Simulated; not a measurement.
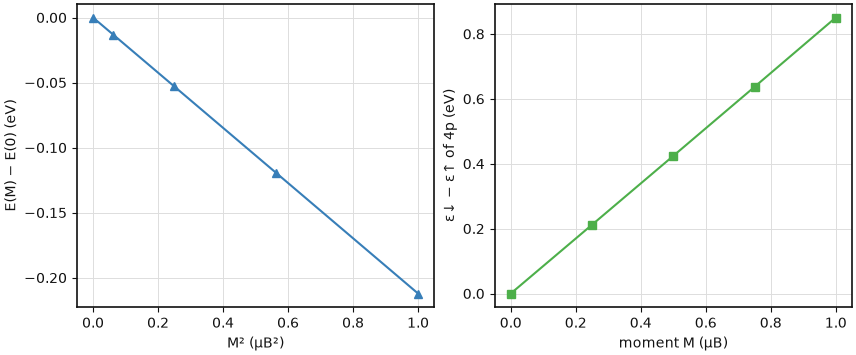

For Kr⁺ in [Ar] 3d10 4s2 4p5, the spin moment of the 4p shell is fixed at a series of values. Method: scalar-relativistic Kohn-Sham, PBEsol, spin-polarised, spherical densities, point nucleus; computed with the in-house radial solver. The plot shows the energy and the exchange splitting.

Describe both curves.

The energy falls with the moment, to −0.212 eV at M = 1 μB, the largest moment run; with one electron or hole in the shell the exact energy would hardly depend on M, so most of the fall is the functional's fractional-spin error. A fit E = −I M²/4 gives an exchange integral I of about 0.85 eV, and the exchange splitting grows nearly in proportion to M, to 0.850 eV (0.85 eV per μB).

Run times: 5 timed runs behind this took 0.19 s of wall time each, on one thread (processor not recorded).
